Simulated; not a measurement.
Y: single-point calculation

- system: Y (P6₃/mmc, 2 atoms in the cell)
- method: DFT, PBE, all-electron LAPW, non-relativistic, no spin polarisation

It belongs to a series of runs on one base structure; here: no relativity. Figures and captions count atoms from 1; the log counts them from 0 in places.

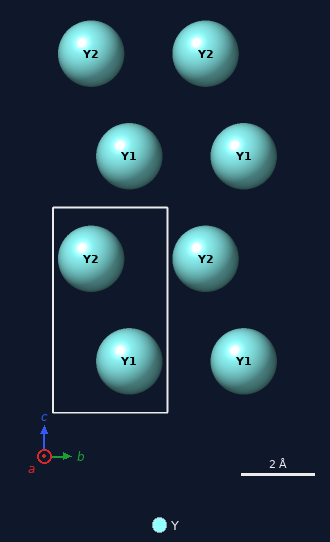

*The structure as given in the input (spheres-only view of the cell of the calculation, repeated 1 × 2 × 2, along the a axis; atoms are numbered from 1 in the order of the input).*

Input
```yaml
crystal:
  lattice:
    - [3.6577352883, 0.0, 0.0]
    - [-1.8288676441, 3.16769168, 0.0]
    - [0.0, 0.0, 5.6780027132]
  atoms:
    - { symbol: "Y", position: [0.3333333333, 0.6666666667, 0.25] }
    - { symbol: "Y", position: [0.6666666667, 0.3333333333, 0.75] }
kpoints:
  mp_grid: { grid: [16, 16, 9] }
scf:
  occupations: { method: fermi_dirac, width: 0.05 }
hamiltonian:
  xc: pbe
  pseudopotentials:
    kind: all_electron
    lapw: { basis_error: 0.0005 }
    relativity: none
output:
  forces: true
  stress: true
  eigenvalues: true
```

Command:
```bash
dft run input.yaml --threads 1 --pin off --max-ram 3072MiB --backend cpu --events-out ev --progress --plain --runs-dir out
```

What the program printed
```
LAPW: plane waves up to 6.195 Å⁻¹, error target 5.0e-4 eV per atom; Y in spheres of 1.769 Å, 21 of its electrons in bands, Dirac shells [] (how accurate: hamiltonian.pseudopotentials.lapw.basis_error, Limitations)
Engine: dft, x86_64-unknown-linux-gnu
Pseudopotentials: kind: all_electron
Pseudopotential: Y, LAPW, valence charge 21, lapw/all_electron/none/Y, Schrödinger's equation, point nucleus
Functional definition: PBE
  parameter kappa = 0.804
  parameter beta = 0.06672455060314922
  exchange = pbe_x(kappa = kappa, mu = beta*pi^2/3)
  correlation = pbe_c(beta = beta)
Crystal: 2 atoms, lattice volume = 65.789 Å³
Basis set: ecut = 146.21170240894196 eV, 263 PW (Γ), exchange–correlation at level 2
Bands: 26, of which v1, the nominal top of the filled ones, is band 21 counted from 1 (20 counted from 0)
Symmetry: 24 space group operations
Space group: P63/mmc (ITA 194), of the structure as read, at distance tolerance 4.0e-5 Å
k-points: 150 of 2304
Non-local potential: Y, projectors of the file, none
Initial density: superposition of atomic densities (chi_scale 0.1, normalization cell)
Initial wavefunctions: plane waves of lowest kinetic energy (no species holds an atomic orbital)
Functional: x = pbe(κ = 0.804, μ = 0.2195149727645171), c = pbe(β = 0.06672455060314922)
iter 1 solved again at ethr=1.29e-4 eV; its pass at ethr=1.00e-1 eV (dr2=5.40e-2 eV) is discarded
SCF iter   1: F=—  HF=-181407.535066 eV  |F-HF|=—  |Δ(HF+E_count)|=         —  Δρ=8.57e-3  dr2=5.46e-2  ethr=1.29e-4  ⟨swp⟩=3.1  Hψ=24604  notcnv=0
preconditioner: auto → Kerker (q_TF=auto, 2.532 Å⁻¹)  [metal: Δε(μ)=0.002 eV  Ē_g=2.825 eV  σ=0.050 eV  W_gap=0.01  n_scr=22 (ndim 8)  ℏωp=11.2 eV  f_vac=0.000  D(μ)=4.08/eV (n_scr^D=36)]
SCF iter   2: F=—  HF=-181407.498837 eV  |F-HF|=—  |Δ(HF+E_count)|=   3.62e-2  Δρ=5.52e-3  dr2=2.49e-2  ethr=1.29e-4  ⟨swp⟩=2.0  Hψ=12421  notcnv=0
SCF iter   3: F=—  HF=-181407.498986 eV  |F-HF|=—  |Δ(HF+E_count)|=   1.49e-4  Δρ=2.97e-3  dr2=8.06e-3  ethr=5.92e-5  ⟨swp⟩=2.0  Hψ=12253  notcnv=0
SCF iter   4: F=—  HF=-181407.500000 eV  |F-HF|=—  |Δ(HF+E_count)|=         —  Δρ=9.13e-4  dr2=9.08e-4  ethr=1.92e-5  ⟨swp⟩=2.0  Hψ=12250  notcnv=0
the basis was enlarged: its passes take 309.5 KiB over the memory plan, 1 of 1 planned eigensolver slots
iter 5 solved again at ethr=1.68e-7 eV; its pass at ethr=2.16e-6 eV (dr2=7.04e-5 eV) is discarded
SCF iter   5: F=—  HF=-181407.500027 eV  |F-HF|=—  |Δ(HF+E_count)|=   2.72e-5  Δρ=2.68e-4  dr2=7.04e-5  ethr=1.68e-7  ⟨swp⟩=2.0  Hψ=20304  notcnv=0
SCF iter   6: F=—  HF=-181407.500027 eV  |F-HF|=—  |Δ(HF+E_count)|=   1.93e-7  Δρ=1.01e-4  dr2=9.20e-6  ethr=1.68e-7  ⟨swp⟩=2.0  Hψ=12252  notcnv=0
SCF iter   7: F=—  HF=-181407.500028 eV  |F-HF|=—  |Δ(HF+E_count)|=   3.94e-7  Δρ=1.39e-5  dr2=1.84e-7  ethr=2.19e-8  ⟨swp⟩=2.0  Hψ=12252  notcnv=0
SCF iter   8: F=-181407.500028 eV  HF=-181407.500028 eV  |F-HF|=3.52e-9  |Δ(HF+E_count)|=   1.86e-8  Δρ=5.21e-6  dr2=2.74e-8  ethr=4.39e-10  ⟨swp⟩=2.7  Hψ=12366  notcnv=0
SCF 1 converged in 8 iterations: F = -181407.500028 eV  dr2 = 2.74e-8
SCF converged after 8 iterations
Free energy (F): -181407.500028 eV
Harris-Foulkes:  -181407.500028 eV  (|F-HF|=3.52e-9)
Internal energy: -181407.466048 eV  (E = F + TS)
E sigma→0 (E₀):  -181407.483038 eV
Entropy (-TS):   -0.033980 eV (-16.990 meV/atom)
Fermi energy:    10.779128 eV
--- Per-component energies (eV) ---
  E_band       = -2951.302701
  E_kinetic    = 181312.748288
  E_xc         = -5865.762802
  E_electrostatic = -356854.451534  (all electrons and nuclei)
  E_smearing   = -0.033980  (= −TS)
  E_closure    = 0.000000  (closes the sum)
  E_atoms      = -181398.080605  (free atoms, spherical and without spin; not in F)
  Σ components = -181407.500028   (vs F -181407.500028, Δ=0.00e0)
  Basis errors (estimates in eV, not in F): energy 6.7e-5 per atom: plane waves 4.7e-5 (2.4e-5 summed), levels above the bands 3.1e-23, relativity 0.0e0, radial functions 2.0e-5, core shells 1.1e-7; eigenvalues (radial functions only) 4.9e-7; not estimated: angular momenta, meshes, grids; target (lapw.basis_error) 5.0e-4; muffin-tin radii Y 1.769 Å
--- Forces (eV/Å), atoms counted from 1 ---
  atom   1  Y     -0.00000000    -0.00000000     0.00000000
  atom   2  Y      0.00000000     0.00000000     0.00000000
  max |Σ_I F_I| component: 4.63e-17 eV/Å
--- Stress (GPa, compression-positive) ---
       -0.068936       0.000000       0.000000
        0.000000      -0.068936       0.000000
        0.000000       0.000000      -0.047069
  P = ⅓ Tr σ = -0.0616 GPa (-0.616 kbar)
--- Band table (eV; the first three rows and the last of 150) ---
  k-point 0: bands = ["-137.5984", "-137.5984", "-137.5984", "-137.5984", "-137.5982", "-137.5982", "-137.5917", "-137.5917", "-137.5917", "-137.5917", "-29.8450", "-29.7501", "-11.8687", "-11.3771", "-11.3771", "-11.2798", "-11.2798", "-11.2377", "6.4972", "9.0590", "11.8822", "12.3967", "12.3967", "12.7703", "13.0017", "13.0017"]
  k-point 1: bands = ["-137.5984", "-137.5984", "-137.5984", "-137.5984", "-137.5982", "-137.5982", "-137.5917", "-137.5917", "-137.5917", "-137.5917", "-29.8422", "-29.7530", "-11.8507", "-11.3742", "-11.3742", "-11.2827", "-11.2827", "-11.2579", "6.5775", "9.0229", "11.7831", "12.3415", "12.3415", "12.6927", "12.9281", "12.9281"]
  k-point 2: bands = ["-137.5984", "-137.5984", "-137.5984", "-137.5984", "-137.5982", "-137.5982", "-137.5917", "-137.5917", "-137.5917", "-137.5917", "-29.8340", "-29.7613", "-11.7985", "-11.3658", "-11.3658", "-11.3155", "-11.2912", "-11.2912", "6.8116", "8.8829", "11.5917", "12.2529", "12.2529", "12.4773", "12.7494", "12.7494"]
  k-point 149: bands = ["-137.5984", "-137.5984", "-137.5984", "-137.5984", "-137.5982", "-137.5982", "-137.5917", "-137.5917", "-137.5917", "-137.5917", "-29.7513", "-29.7500", "-11.7413", "-11.7376", "-11.5969", "-11.5615", "-11.3494", "-11.3431", "10.2123", "10.2256", "10.5830", "10.6561", "11.2010", "11.2770", "13.2514", "13.5799"]
```

Summary

| quantity | value |
| --- | --- |
| outcome | converged |
| space group (tolerance 0.01 Å) | P6₃/mmc (194) |
| electrons in bands (core shells apart) | 42 |
| free energy | −181407.5000 eV |
| Fermi energy | 10.779 eV |
| pressure | −0.06 GPa |
| largest force (length of the vector) | under 0.001 eV/Å |
| hardware | 1 thread of AMD EPYC (Zen 5), 128 GiB of memory available, shared host |
| wall time | 11 s |
| peak memory | 0.54 GiB |
